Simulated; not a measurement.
# Cs and OH on Nb(110), hollow start, 2x2 cell: work function, bands and core levels

Wanted: core-level shifts and unfolded surface bands for Cs and OH on Nb(110), hollow start, 2x2 cell. Spin–orbit coupling is left out of the bands throughout.

Main program and level: unnamed code; DFT, PBE, plane-wave PAW, default files, scalar-relativistic.

### 1. The starting structure

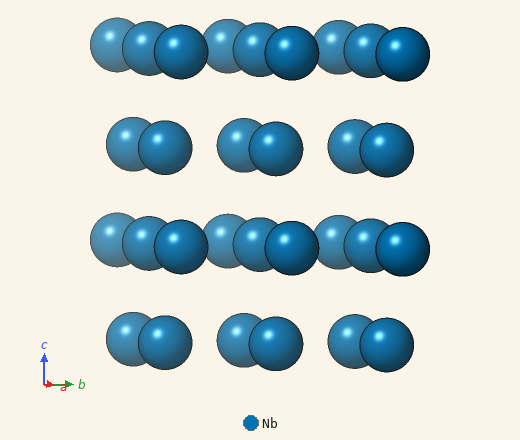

The cell as given, from the side, with the c axis up (niobium blue). 2×2×1 cells are drawn. Some periodic images of atoms are drawn too.

The cell holds 4 atoms: 4 Nb. Cell: a = 3.310 Å, b = 2.867 Å, c = 22.022 Å, α = 90.0°, β = 90.0°, γ = 54.7°. It derives from Nb. Vacuum lies along c.

### 2. The clean face

The clean face is the reference for what the added atoms change.

input.yaml

```yaml
crystal:
  lattice:
    - [3.31, 0.0, 0.0]
    - [1.655, 2.3405234457, 0.0]
    - [0.0, 0.0, 22.0215703372]
  atoms:
    - { symbol: Nb, position: [0.0, 0.0, 0.659424833] }
    - { symbol: Nb, position: [0.5, 0.0, 0.553141611] }
    - { symbol: Nb, position: [0.0, 0.0, 0.446858389] }
    - { symbol: Nb, position: [0.5, 0.0, 0.340575167] }
kpoints:
  mp_grid: { grid: [16, 16, 1] }
scf:
  occupations: { method: fermi_dirac, width: 0.05 }
  n_extra_bands: 12
hamiltonian:
  xc: pbe
  pseudopotentials: { kind: paw }
output:
  forces: true
  write_potential: true
  volumetric_format: []
  dos:
    projected: true
    de: 0.05
    e_range: [-30, 12]
    method: { smearing: { sigma: 0.1, scheme: gaussian } }
efield:
  axis: 3
  dipole_correction: true
relax:
  f_tol: 0.03
  max_steps: 50
  constraints: [{ sites: [2, 3] }]
```

The run is started by

```
dft run input.yaml --threads 8 --pin off --max-ram 20480MiB --backend cpu --events-out ev --progress --plain --runs-dir out
```

Numbers of over 12 decimals in the logs are rounded to 6 here.

Output:

```text
scf.n_extra_bands = 12 over 26 filled bands (N_el = 52.0): the run solves 38 bands
Engine: dft, x86_64-unknown-linux-gnu
Pseudopotentials: kind: paw
Pseudopotential: Nb, paw, valence charge 13, recommended cutoff 420 eV (normal), Nb.paw
Functional definition: PBE
  parameter kappa = 0.804
  parameter beta = 0.066725
  exchange = pbe_x(kappa = kappa, mu = beta*pi^2/3)
  correlation = pbe_c(beta = beta)
Crystal: 4 atoms, lattice volume = 170.604 Å³
Basis set: ecut = 420 eV, 3347 PW (Γ), exchange–correlation on 48×40×300 points (8 copies of the dense FFT grid, shifted against one another)
Bands: 38, of which v1, the nominal top of the filled ones, is band 26 counted from 1 (25 counted from 0)
Symmetry: 4 space group operations
k-points: 73 of 256
Non-local potential: Nb, projectors of the file, l = 0: 3, l = 1: 2, l = 2: 2, l = 3: 1
PAW form: soft (Blöchl's): semilocal exchange-correlation on the pseudo side does not see the compensation charge
PAW one-centre angular grid: Nb, 590 points (default); XC on 64 Gauss nodes
Initial density: superposition of atomic densities (neutral atoms: chi_scale 0, normalization atom), corrected by the library's trained network
Initial wavefunctions: pseudopotential atomic-orbital guess
Functional: x = pbe(κ = 0.804, μ = 0.219515), c = pbe(β = 0.066725)
SCF iter   1: F=—  HF=-18207.215434 eV  |F-HF|=—  |Δ(HF+E_count)|=         —  Δρ=1.05e-2  dr2=3.48e0  ethr=1.77e-3  p=0.000 e·Å  D=1.77e-13 V/Å  ΔV_dip=-0.00 eV  dr2_dipole=2.90e-6  V_vac-E_F(+/−)=4.88/4.88 eV  ⟨swp⟩=7.4  Hψ=11995  notcnv=0  defer=36
efield: sawtooth ramp at fractional position 0.9500 (placed from the atoms, in the widest stretch of the axis that holds none; the zero of the levels goes with the place), width 0.1000; the density the first Hamiltonian is built on has a dipole p = 0.000 e·Å; the dipole correction subtracts the counter field D = 1.77e-13 V/Å, which shifts the + side's vacuum level by -0.00 eV against the − side's; the planar-averaged density in the ramp window peaks in size at 2.9e-5 e/Å³
preconditioner: auto → LDOS  [metal: Δε(μ)=0.003 eV  Ē_g=4.469 eV  σ=0.050 eV  W_gap=0.01  n_scr=14 (ndim 8)  ℏωp=12.7 eV  f_vac=0.492  D(μ)=4.91/eV (n_scr^D=16)  β→1.0]
SCF iter   2: F=—  HF=-18207.107962 eV  |F-HF|=—  |Δ(HF+E_count)|=   1.07e-1  Δρ=3.13e-3  dr2=1.68e-1  ethr=1.77e-3  p=-0.000 e·Å  D=-4.56e-7 V/Å  ΔV_dip=0.00 eV  dr2_dipole=1.10e-6  V_vac-E_F(+/−)=4.48/4.48 eV  ⟨swp⟩=1.9  Hψ=3644  notcnv=0  defer=169
SCF iter   3: F=—  HF=-18207.104220 eV  |F-HF|=—  |Δ(HF+E_count)|=   3.74e-3  Δρ=7.89e-4  dr2=1.03e-2  ethr=3.22e-4  p=-0.000 e·Å  D=-2.34e-6 V/Å  ΔV_dip=0.00 eV  dr2_dipole=1.98e-7  V_vac-E_F(+/−)=4.55/4.55 eV  ⟨swp⟩=2.0  Hψ=3087  notcnv=0  defer=239
SCF iter   4: F=—  HF=-18207.103559 eV  |F-HF|=—  |Δ(HF+E_count)|=   6.61e-4  Δρ=1.85e-4  dr2=1.20e-4  ethr=1.97e-5  p=0.000 e·Å  D=6.82e-7 V/Å  ΔV_dip=-0.00 eV  dr2_dipole=3.05e-9  V_vac-E_F(+/−)=4.53/4.53 eV  ⟨swp⟩=2.0  Hψ=3257  notcnv=0  defer=240
iter 5 did not close the SCF: its close was put off for the readings that it lacked (scf_convergence_deferred on its scf_iter line)
SCF iter   5: F=-18207.103558 eV  HF=-18207.103557 eV  |F-HF|=1.06e-6  |Δ(HF+E_count)|=   2.18e-6  Δρ=3.83e-5  dr2=4.32e-6  ethr=2.30e-7  p=0.000 e·Å  D=3.84e-7 V/Å  ΔV_dip=-0.00 eV  dr2_dipole=1.74e-10  V_vac-E_F(+/−)=4.53/4.53 eV  ⟨swp⟩=2.0  Hψ=3462  notcnv=0  defer=238
SCF iter   6: F=-18207.103560 eV  HF=-18207.103561 eV  |F-HF|=5.83e-7  |Δ(HF+E_count)|=   3.66e-6  Δρ=1.23e-5  dr2=1.02e-6  ethr=8.30e-9  p=0.000 e·Å  D=3.02e-7 V/Å  ΔV_dip=-0.00 eV  dr2_dipole=1.83e-12  V_vac-E_F(+/−)=4.53/4.53 eV  ⟨swp⟩=13.8  Hψ=23641  notcnv=0
SCF 1 converged in 6 iterations: F = -18207.103560 eV  dr2 = 1.02e-6
  greatest PAW one-centre occupation: 0.998 electrons in one spin orbital (limit 2), on the Nb atom at site 1 (counted from 0), in its partial waves of l = 0
relax step   1: F+E_penalty+E_count = -18207.10356019 eV  Δ(F+E_penalty+E_count) = +0.000e0 eV  max|allowed force component| = 4.081e-1 eV/Å  Δτ_max = 0.0000 Å  (6 SCF iters, dr2 threshold 2.25e-5 eV, accepted)
Initial density: handed on by an earlier stage of this run
Initial wavefunctions: those handed on with the density
iter 1 solved again at ethr=1.91e-3 eV; its pass at ethr=3.10e-3 eV (dr2=9.96e-1 eV) is discarded
SCF iter   1: F=—  HF=-18207.172204 eV  |F-HF|=—  |Δ(HF+E_count)|=         —  Δρ=1.13e-2  dr2=9.46e-1  ethr=1.91e-3  p=0.000 e·Å  D=2.71e-7 V/Å  ΔV_dip=-0.00 eV  dr2_dipole=9.20e-3  V_vac-E_F(+/−)=4.57/4.57 eV  ⟨swp⟩=1.0  Hψ=10262  notcnv=0  defer=191
efield: sawtooth ramp at fractional position 0.9500 (handed on by an earlier solve), width 0.1000; the density the first Hamiltonian is built on has a dipole p = 0.000 e·Å; the dipole correction subtracts the counter field D = 2.71e-7 V/Å, which shifts the + side's vacuum level by -0.00 eV against the − side's; the planar-averaged density in the ramp window peaks in size at 8.9e-6 e/Å³
preconditioner: auto → LDOS  [metal: Δε(μ)=0.016 eV  Ē_g=4.562 eV  σ=0.050 eV  W_gap=0.08  n_scr=14 (ndim 8)  ℏωp=12.7 eV  f_vac=0.498  D(μ)=4.79/eV (n_scr^D=14)  β→1.0]
SCF iter   2: F=—  HF=-18207.121776 eV  |F-HF|=—  |Δ(HF+E_count)|=   5.04e-2  Δρ=5.05e-3  dr2=1.87e-1  ethr=1.82e-3  p=0.012 e·Å  D=1.24e-2 V/Å  ΔV_dip=-0.27 eV  dr2_dipole=1.62e-3  V_vac-E_F(+/−)=4.26/4.53 eV  ⟨swp⟩=2.2  Hψ=3834  notcnv=0  defer=194
SCF iter   3: F=—  HF=-18207.107788 eV  |F-HF|=—  |Δ(HF+E_count)|=   1.40e-2  Δρ=1.83e-3  dr2=2.53e-2  ethr=3.59e-4  p=0.005 e·Å  D=4.81e-3 V/Å  ΔV_dip=-0.11 eV  dr2_dipole=1.66e-3  V_vac-E_F(+/−)=4.44/4.55 eV  ⟨swp⟩=2.8  Hψ=4238  notcnv=0  defer=235
SCF iter   4: F=—  HF=-18207.104442 eV  |F-HF|=—  |Δ(HF+E_count)|=   3.35e-3  Δρ=3.85e-4  dr2=5.27e-4  ethr=4.86e-5  p=0.005 e·Å  D=5.75e-3 V/Å  ΔV_dip=-0.13 eV  dr2_dipole=1.27e-5  V_vac-E_F(+/−)=4.42/4.54 eV  ⟨swp⟩=2.4  Hψ=4315  notcnv=0  defer=248
SCF iter   5: F=—  HF=-18207.104356 eV  |F-HF|=—  |Δ(HF+E_count)|=   8.55e-5  Δρ=1.10e-4  dr2=3.97e-5  ethr=1.01e-6  p=0.005 e·Å  D=5.71e-3 V/Å  ΔV_dip=-0.13 eV  dr2_dipole=2.86e-6  V_vac-E_F(+/−)=4.42/4.54 eV  ⟨swp⟩=2.5  Hψ=3863  notcnv=0  defer=249
SCF iter   6: F=-18207.104366 eV  HF=-18207.104372 eV  |F-HF|=5.31e-6  |Δ(HF+E_count)|=   1.54e-5  Δρ=3.19e-5  dr2=6.20e-6  ethr=2.00e-8  p=0.005 e·Å  D=5.53e-3 V/Å  ΔV_dip=-0.12 eV  dr2_dipole=2.10e-6  V_vac-E_F(+/−)=4.42/4.54 eV  ⟨swp⟩=17.6  Hψ=24647  notcnv=0
SCF 2 converged in 6 iterations: F = -18207.104366 eV  dr2 = 6.20e-6
  Residual-converged pass: ⟨swp⟩=1.0  Hψ=3066  notcnv=0  max |occ|·‖R‖ = 7.0e-9 eV (tolerance 1.0e-8 eV)  dr2=6.20e-6  dr2_onsite=3.36e-8  max |Δocc| = 2.7e-10
relax step   2: F+E_penalty+E_count = -18207.10436627 eV  Δ(F+E_penalty+E_count) = -8.061e-4 eV  max|allowed force component| = 5.159e-1 eV/Å  Δτ_max = 0.1926 Å  (6 SCF iters, dr2 threshold 1.04e-5 eV, accepted)
iter 1 solved again at ethr=4.84e-4 eV; its pass at ethr=3.10e-3 eV (dr2=2.52e-1 eV) is discarded
SCF iter   1: F=—  HF=-18207.143813 eV  |F-HF|=—  |Δ(HF+E_count)|=         —  Δρ=5.45e-3  dr2=2.55e-1  ethr=4.84e-4  p=0.005 e·Å  D=5.53e-3 V/Å  ΔV_dip=-0.12 eV  dr2_dipole=3.56e-3  V_vac-E_F(+/−)=4.40/4.52 eV  ⟨swp⟩=1.5  Hψ=9172  notcnv=0  defer=232
efield: sawtooth ramp at fractional position 0.9500 (handed on by an earlier solve), width 0.1000; the density the first Hamiltonian is built on has a dipole p = 0.005 e·Å; the dipole correction subtracts the counter field D = 5.53e-3 V/Å, which shifts the + side's vacuum level by -0.12 eV against the − side's; the planar-averaged density in the ramp window peaks in size at 6.3e-6 e/Å³
preconditioner: auto → LDOS  [metal: Δε(μ)=0.012 eV  Ē_g=4.486 eV  σ=0.050 eV  W_gap=0.06  n_scr=14 (ndim 8)  ℏωp=12.7 eV  f_vac=0.494  D(μ)=5.45/eV (n_scr^D=36)  β→1.0]
SCF iter   2: F=—  HF=-18207.130359 eV  |F-HF|=—  |Δ(HF+E_count)|=   1.35e-2  Δρ=1.94e-3  dr2=1.78e-2  ethr=4.84e-4  p=-0.000 e·Å  D=-1.48e-4 V/Å  ΔV_dip=0.00 eV  dr2_dipole=6.94e-6  V_vac-E_F(+/−)=4.55/4.55 eV  ⟨swp⟩=2.2  Hψ=3440  notcnv=0  defer=232
SCF iter   3: F=—  HF=-18207.129132 eV  |F-HF|=—  |Δ(HF+E_count)|=   1.23e-3  Δρ=9.44e-4  dr2=7.11e-3  ethr=3.42e-5  p=0.003 e·Å  D=3.26e-3 V/Å  ΔV_dip=-0.07 eV  dr2_dipole=8.46e-4  V_vac-E_F(+/−)=4.46/4.54 eV  ⟨swp⟩=3.3  Hψ=5442  notcnv=0  defer=234
SCF iter   4: F=—  HF=-18207.128123 eV  |F-HF|=—  |Δ(HF+E_count)|=   1.01e-3  Δρ=2.94e-4  dr2=6.74e-4  ethr=1.37e-5  p=0.003 e·Å  D=2.72e-3 V/Å  ΔV_dip=-0.06 eV  dr2_dipole=9.12e-5  V_vac-E_F(+/−)=4.48/4.54 eV  ⟨swp⟩=1.9  Hψ=3340  notcnv=0  defer=235
SCF iter   5: F=—  HF=-18207.128085 eV  |F-HF|=—  |Δ(HF+E_count)|=   3.77e-5  Δρ=5.31e-5  dr2=2.83e-5  ethr=1.30e-6  p=0.002 e·Å  D=2.55e-3 V/Å  ΔV_dip=-0.06 eV  dr2_dipole=5.80e-6  V_vac-E_F(+/−)=4.48/4.54 eV  ⟨swp⟩=2.1  Hψ=3300  notcnv=0  defer=235
SCF iter   6: F=-18207.128085 eV  HF=-18207.128086 eV  |F-HF|=8.03e-7  |Δ(HF+E_count)|=   5.49e-7  Δρ=1.38e-5  dr2=1.02e-6  ethr=3.20e-8  p=0.002 e·Å  D=2.60e-3 V/Å  ΔV_dip=-0.06 eV  dr2_dipole=3.11e-7  V_vac-E_F(+/−)=4.48/4.54 eV  ⟨swp⟩=16.8  Hψ=23306  notcnv=0
SCF 3 converged in 6 iterations: F = -18207.128085 eV  dr2 = 1.02e-6
relax step   3: F+E_penalty+E_count = -18207.12808502 eV  Δ(F+E_penalty+E_count) = -2.372e-2 eV  max|allowed force component| = 1.889e-2 eV/Å  Δτ_max = 0.0912 Å  (6 SCF iters, dr2 threshold 1.66e-5 eV, accepted)
iter 1 solved again at ethr=1.95e-9 eV; its pass at ethr=3.10e-3 eV (dr2=1.01e-6 eV) is discarded
SCF iter   1: F=—  HF=-18207.128060 eV  |F-HF|=—  |Δ(HF+E_count)|=         —  Δρ=1.38e-5  dr2=1.01e-6  ethr=1.95e-9  p=0.002 e·Å  D=2.60e-3 V/Å  ΔV_dip=-0.06 eV  dr2_dipole=3.10e-7  V_vac-E_F(+/−)=4.48/4.54 eV  ⟨swp⟩=1.0  Hψ=7300  notcnv=0
efield: sawtooth ramp at fractional position 0.9500 (handed on by an earlier solve), width 0.1000; the density the first Hamiltonian is built on has a dipole p = 0.002 e·Å; the dipole correction subtracts the counter field D = 2.60e-3 V/Å, which shifts the + side's vacuum level by -0.06 eV against the − side's; the planar-averaged density in the ramp window peaks in size at 6.4e-6 e/Å³
preconditioner: auto → LDOS  [metal: Δε(μ)=0.029 eV  Ē_g=4.486 eV  σ=0.050 eV  W_gap=0.14  n_scr=14 (ndim 8)  ℏωp=12.7 eV  f_vac=0.494  D(μ)=5.21/eV (n_scr^D=28)  β→1.0]
SCF iter   2: F=—  HF=-18207.128086 eV  |F-HF|=—  |Δ(HF+E_count)|=   2.62e-5  Δρ=9.91e-6  dr2=6.48e-7  ethr=1.95e-9  p=0.002 e·Å  D=2.60e-3 V/Å  ΔV_dip=-0.06 eV  dr2_dipole=8.67e-8  V_vac-E_F(+/−)=4.48/4.54 eV  ⟨swp⟩=2.3  Hψ=4092  notcnv=0
SCF iter   3: F=-18207.128086 eV  HF=-18207.128086 eV  |F-HF|=5.06e-8  |Δ(HF+E_count)|=   3.89e-8  Δρ=2.74e-6  dr2=5.69e-8  ethr=1.92e-10  p=0.002 e·Å  D=2.62e-3 V/Å  ΔV_dip=-0.06 eV  dr2_dipole=2.22e-8  V_vac-E_F(+/−)=4.48/4.54 eV  ⟨swp⟩=9.8  Hψ=19806  notcnv=0
SCF 4 converged in 3 iterations: F = -18207.128086 eV  dr2 = 5.69e-8
relax step   4: F+E_penalty+E_count = -18207.12808600 eV  Δ(F+E_penalty+E_count) = -9.785e-7 eV  max|allowed force component| = 1.875e-2 eV/Å  Δτ_max = 0.0000 Å  (3 SCF iters, accepted)
NSCF: frozen V_eff on 73 k-points
the band table was solved once a step of the walk had ended and its energy, with any forces and stress, was formed, with the checks that follow a solve (14235 applications of the Hamiltonian). They found nothing against the state; the energy, forces and stress were not computed again (output.eigenvalues in the input reference)
WARN: The output density's exchange-correlation potential varies sharply where the density is thin. Do not read a vacuum level from v_tot or v_xc, or from such a field of the output density. On a cell that repeats whose density bears no net charge and no dipole along the vacuum's axis use v_es (v_loc + v_h of the components); under efield.dipole_correction with no amplitude use v_es + v_field, which holds any externa [...]
SCF converged after 3 iterations
Free energy (F): -18207.128086 eV
Harris-Foulkes:  -18207.128086 eV  (|F-HF|=5.06e-8)
Internal energy: -18207.084410 eV  (E = F + TS)
E sigma→0 (E₀):  -18207.106248 eV
Entropy (-TS):   -0.043676 eV (-10.919 meV/atom)
Fermi energy:    5.103069 eV
Dipole field:    D = 0.002408 V/Å  (p = 0.002270 e·Å, saw-weighted, corrected)
Work function:   Φ+ = 4.4815 eV   Φ− = 4.5345 eV
Levels:          The Fermi level and band energies are counted from a zero that moves with the ramp; work functions are not
--- Per-component energies (eV) ---
  E_band       = -934.143979
  E_kinetic    = 1574.491829
  E_local      = -42885.475296  (includes V_loc(G=0)·N_el)
  E_nonlocal   = 481.648018
  E_hartree    = 20586.978603
  E_xc         = -699.150896
  E_vxc        = -847.723706  (∫ρ·V_xc dr)
  E_paw        = -12293.976255  (= ΣΔE_a)
  E_vpaw       = -431.038016  (= ΣTr[D̂ρ^β])
  E_aug_tail   = 0.000026  (compensation charges beyond the density's cutoff)
  E_efield     = 0.000003  (sawtooth field / dipole correction)
  E_vefield    = 0.002798  (∫n·V_field dr)
  E_ewald      = 15028.399558
  E_smearing   = -0.043676  (= −TS)
  E_closure    = 0.000000  (closes the sum)
  Σ components = -18207.128086   (vs F -18207.128086, Δ=0.00e0)
--- Forces (eV/Å), atoms counted from 1 ---
  atom   1  Nb     0.00000000     0.00000000     0.01341337
  atom   2  Nb     0.00000000    -0.00000000    -0.01874590
  atom   3  Nb     0.00000000    -0.00000000    -0.44294190
  atom   4  Nb     0.00000000     0.00000000     0.44835748
  max |Σ_I F_I| component: 8.30e-5 eV/Å
--- Band table (eV; the first three rows and the last of 73) ---
  k-point 0: bands = [... 22 lower, 4.5642, 4.6255, 4.7963, 5.1996, 5.3026, 5.6885, 5.7676, 6.8096, ... 8 higher]
  k-point 1: bands = [... 22 lower, 4.6241, 4.7066, 4.8528, 5.2880, 5.3458, 5.5984, 5.6077, 6.3471, ... 8 higher]
  k-point 2: bands = [... 22 lower, 4.5666, 4.9256, 5.0520, 5.1626, 5.2192, 5.4645, 5.5752, 5.7569, ... 8 higher]
  k-point 72: bands = [... 22 lower, 3.9948, 4.4507, 4.5160, 4.5972, 5.1601, 5.1754, 5.3398, 6.8803, ... 8 higher]
--- Relaxed structure (4 steps of the walk, 4 accepted, 0 SCFs on fresh bases) ---
  F+E_penalty+E_count = -18207.12808600 eV   max|allowed force component| = 1.875e-2 eV/Å
  atoms:
    - { symbol: Nb, position: [1.2027481703189394e-18, -2.405496340637879e-18, 0.654819] }
    - { symbol: Nb, position: [0.5, 2.8929810222803085e-19, 0.553696] }
    - { symbol: Nb, position: [0.0, 0.0, 0.446858389] }
    - { symbol: Nb, position: [0.5, 0.0, 0.340575167] }
```

It took 10 s on 8 threads of AMD EPYC 9B45 (Zen 5), shared host; peak memory 0.91 GiB.

Step by step:

| step | energy less that of the first step (eV) | largest force component (eV/Å) |
| --- | --- | --- |
| 1 | 0.0000 | 0.4081 |
| 2 | -0.0008 | 0.5159 |
| 3 | -0.0245 | 0.0189 |
| 4 | -0.0245 | 0.0187 |

Forces are held to the 4 operations that the run works with; a distortion that breaks them can't arise in this run.

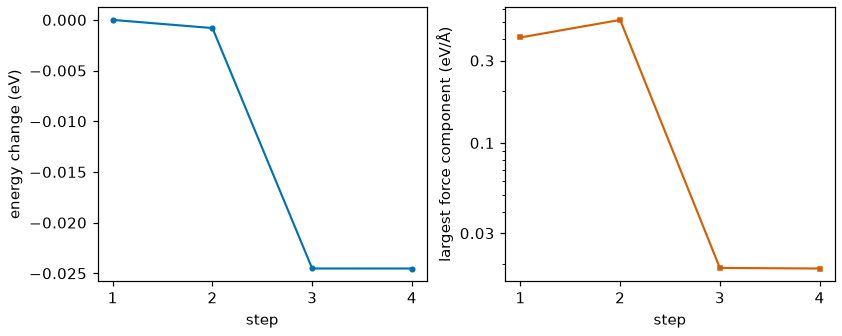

Energy and largest force along the relaxation.

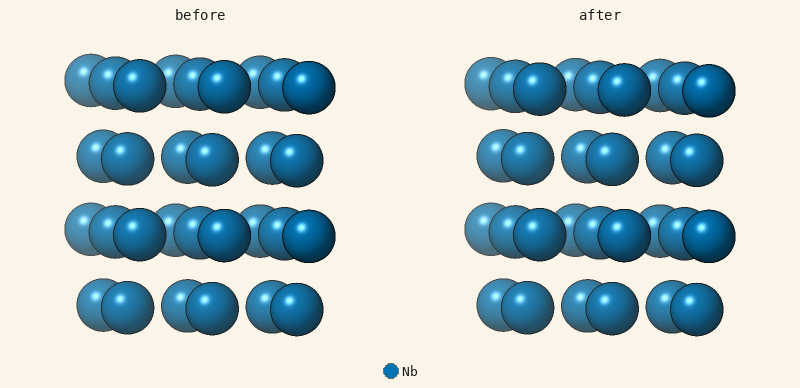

Before and after, at one scale.

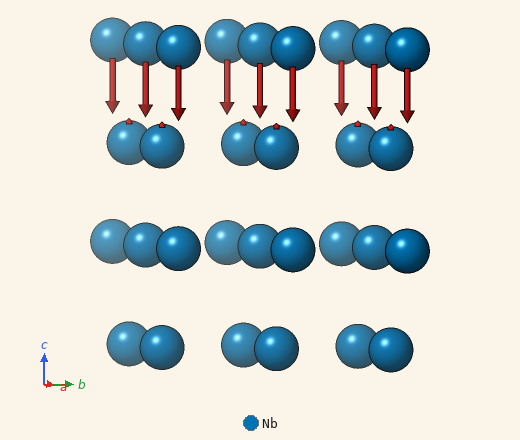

Displacements in the relaxation, exaggerated; the longest in the cell stands for 0.10 Å. 2×2×1 cells are drawn. Some periodic images of atoms are drawn too.

The atoms that moved most (Å):

| atom | dx | dy | dz | length |
| --- | --- | --- | --- | --- |
| Nb1 | 0.000 | 0.000 | -0.101 | 0.101 |
| Nb2 | 0.000 | 0.000 | 0.012 | 0.012 |

Numbers from this step:

```yaml
free_energy: -18207.1281 eV
energy_at_zero_smearing: -18207.1062 eV
smearing_term_ts: 0.04368 eV
fermi_energy: 5.103 eV
symmetry_operations: 4
zero_of_energy: Fermi level
share_of_occupied_states_in_no_projected_shell: 0.0074 of the occupied states in the window
dos_at_the_fermi_level: 5.204 states/eV/cell
work_function_upper_face: 4.479 eV
work_function_lower_face: 4.537 eV
```

The planar mean, electrostatic potential oscillates, so the rows of the table below give means over windows of 2 Å about each position, cut where the curve ends. Its maxima inside the range that stand out by 2 % of the span (Å: eV): 8.7: -0.996, 11.0: -0.981, 13.4: -2.06. Its minima: 7.5: -21.7, 9.8: -21.5, 12.2: -21.5, 14.4: -21.7.

From the Fermi level. Planar mean, electrostatic potential against z; means over each step:

| z (Å) | planar mean, electrostatic potential (eV) |
| --- | --- |
| 0 | 4.52 |
| 2 | 4.54 |
| 4 | 4.49 |
| 6 | 0.300 |
| 8 | -11.3 |
| 10 | -12.3 |
| 12 | -12.2 |
| 14 | -12.1 |
| 16 | 0.931 |
| 18 | 4.44 |
| 20 | 4.48 |

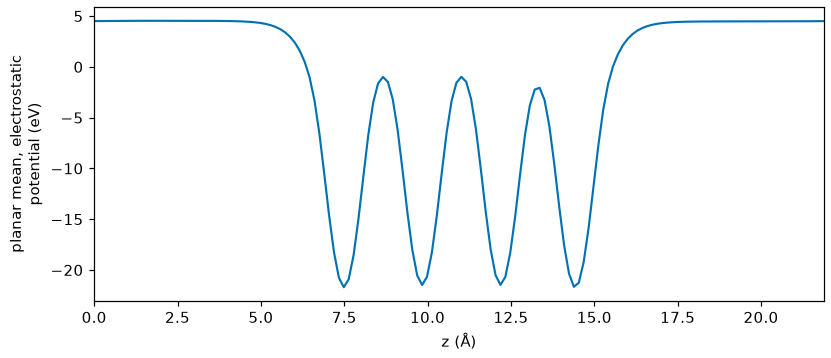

Planar mean, electrostatic potential, plotted against z.

Recipe: projected DOS times atomic cross section and asymmetry factor (unpolarised light, 45° from the beam), occupied states only, Fermi edge at 20 K, a Lorentzian width of 0.2 eV growing by 0 eV per eV of binding energy, and a resolution of 0.1 eV. Each atom is damped by exp[−depth/(λ cos θ)], θ = 0° from the normal, λ from the universal curve. Curves are cut 10 eV under the photon energy, above any shell that the free atom's threshold puts out of reach, or at the lower edge of the window: 11.2 eV at 21.2 eV, 30 eV at 150 eV, 30 eV at 1486.7 eV and 30 eV at 5950 eV. Matrix elements of the solid and inelastic losses aren't modelled, nor non-dipole terms, which matter above 3 keV.

Share of each shell in the spectrum's area (%), by photon energy:

| shell | 21.2 eV | 150 eV | 1486.7 eV | 5950 eV |
| --- | --- | --- | --- | --- |
| Nb 5s | 0.1 | 1.9 | 2.5 | 7.1 |
| Nb 4p | 0.0 | 20.6 | 43.3 | 70.0 |
| Nb 4d | 99.9 | 77.4 | 54.1 | 22.6 |

The window's lower edge cuts through Nb 4p, so the shares at energies that reach it are artefacts of the cut.

At the Fermi level the DOS is 5.20 states/eV a cell, and on the broadened curves Nb 4d holds 85 % of the total there.

(Part 1 of 4 ends here.)

[Logs are printed without paths, hosts, clocks, repeated set-up lines and the standing remarks that a program may print on its own settings, such as how far it seeks lower states.]

[Hosts, paths, dates, database ids (printed as entryN), source tags and the programs' standing remarks are cut or masked in the printed files.]

[Maps of the electrostatic potential energy from the program leave out the sawtooth potential of an applied field or a dipole correction, so their vacuum need not be flat; work functions include it.]
